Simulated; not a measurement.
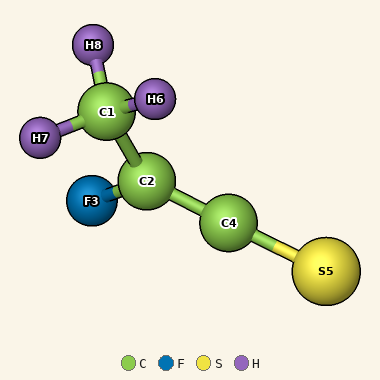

The system is C₃H₃FS (SMILES CC(F)=C=S) with the probe H2O; the picture shows it without the atoms that are moved over the map. The probe is moved over a plane parallel to the molecule's main plane, 2.98 Å above it. First axis: x of the probe's H atom. Second axis: y of the probe's H atom. Nothing is relaxed (molecule and probe rigid, the probe upright with H nearest the plane). The grid has 15 × 15 points. Points are written as (first, second). Energies are in kJ/mol, from the lowest grid point. Method: RHF/def2-SVPD.

Range: x of the probe's H atom from −3.57 to 3.57 Å; y of the probe's H atom from −3.57 to 3.57 Å.

### What landscape does the calculation give?

The lowest grid point is at (2.55 Å, 0.00 Å). A higher local minimum lies near (−1.02 Å, 2.04 Å) (2.5 kJ/mol above the lowest at that grid point). The highest grid point, (−2.55 Å, −1.02 Å), lies 11.3 kJ/mol above the lowest. On the interpolated surface the easiest way out of the lowest well to the well at about (−1.16 Å, 1.96 Å) passes a barrier of about 2.9 kJ/mol, counted from the interpolated bottom of the well. Fitted over the points near the minimum, the curvatures are about 0.037 and 0.05 eV/Å² along the soft and the stiff direction.

```csv
"y of the probe's H atom ↓, x of the probe's H atom →",−3.57,−3.06,−2.55,−2.04,−1.53,−1.02,−0.51,0.00,0.51,1.02,1.53,2.04,2.55,3.06,3.57
3.57,5.2,4.9,4.7,4.5,4.3,4.4,4.5,4.8,5.1,5.4,5.8,6.0,6.3,6.5,6.7
3.06,5.0,4.6,4.2,3.9,3.6,3.6,3.8,4.2,4.6,5.0,5.3,5.7,6.0,6.3,6.5
2.55,4.9,4.4,3.8,3.3,3.0,2.9,3.2,3.6,4.1,4.5,4.8,5.2,5.5,5.9,6.3
2.04,5.0,4.4,3.7,3.0,2.6,2.5,2.8,3.2,3.6,4.0,4.2,4.5,4.8,5.3,5.8
1.53,5.3,4.7,4.0,3.3,2.8,2.7,2.7,2.9,3.1,3.3,3.4,3.5,3.8,4.4,5.1
1.02,6.0,5.5,4.9,4.2,3.7,3.4,3.0,2.7,2.5,2.4,2.3,2.2,2.4,3.1,4.1
0.51,6.8,6.7,6.3,5.8,5.2,4.4,3.4,2.4,1.9,1.5,1.2,0.8,0.9,1.7,3.2
0.00,7.8,8.1,8.2,7.9,7.0,5.6,3.9,2.5,1.6,1.1,0.6,0.1,0.0,0.9,2.6
−0.51,8.7,9.5,10.2,9.9,8.7,6.8,4.8,3.1,2.1,1.5,1.0,0.4,0.3,1.2,2.8
−1.02,9.3,10.4,11.3,11.1,9.7,7.6,5.7,4.2,3.3,2.6,2.1,1.7,1.7,2.4,3.6
−1.53,9.5,10.5,11.3,11.0,9.7,8.0,6.5,5.4,4.6,4.0,3.5,3.2,3.3,3.8,4.6
−2.04,9.3,9.9,10.3,10.0,9.1,8.0,7.0,6.2,5.6,5.0,4.6,4.5,4.6,4.9,5.5
−2.55,8.9,9.2,9.3,9.0,8.4,7.8,7.2,6.7,6.2,5.8,5.5,5.4,5.5,5.7,6.0
−3.06,8.6,8.6,8.6,8.4,8.1,7.7,7.3,7.0,6.6,6.3,6.1,6.0,6.1,6.2,6.4
−3.57,8.3,8.3,8.2,8.0,7.9,7.6,7.4,7.1,6.8,6.6,6.5,6.4,6.4,6.5,6.6
```

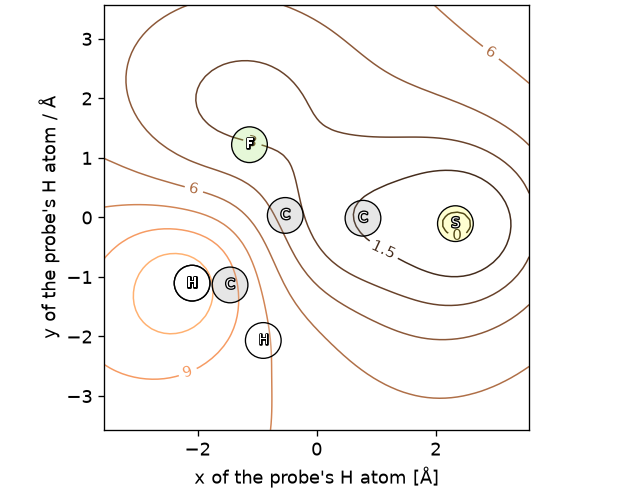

In the figure: contour lines labelled in kJ/mol, labelled circles for the molecule's atoms, projected on the plane. Between grid points the surface is interpolated.

The whole map (225 points run) took 49 min on 1 thread of Arm Neoverse N1 (shared host).
